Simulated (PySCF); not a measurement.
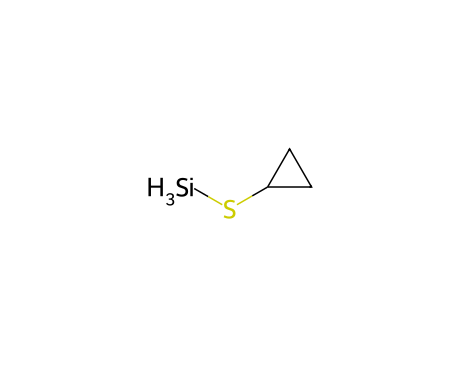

Figure drawn from computed geometries.

2D structure.

Q: Give its SMILES.

A: [SiH3]SC1CC1

Q: Give the formula, hydrogens included.

A: C3H8SSi.

Q: An optimisation with GFN2-xTB gave a structure of which point group?

A: C1. Other conformers may differ.

Time and hardware: the TDDFT CAM-B3LYP/def2-SVPD run behind this (13 atoms in its input) took 23 s on one thread (processor not recorded).
